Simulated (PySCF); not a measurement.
```xyz
5
charge 0, multiplicity 1
F    -1.2924    0.0783   -0.9091
Si    0.0021    0.0274    0.0059
F     1.2493   -0.4302   -0.8606
F     0.2791    1.4678    0.6100
F    -0.2297   -1.0096    1.1834
```

Work out the structure from the coordinates.

The molecule is SiF4. SMILES: `F[Si](F)(F)F`. The point group is Td. Coordination: 1 Si tetrahedral.

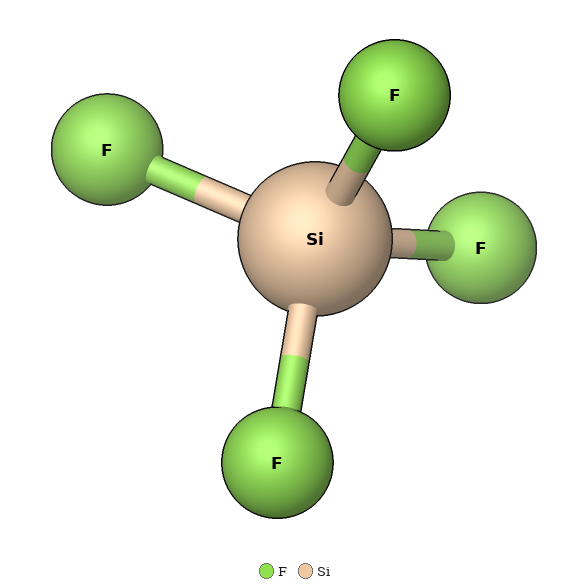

Simulated data, not a measurement (program: PySCF).

Cost: the TDDFT LDA/def2-SVPD run behind this (5 atoms in its input) took 13 s (wall time) on one thread of Arm Neoverse V2, with a peak memory of 0.43 GiB. The host was shared with other jobs, which can slow a run.
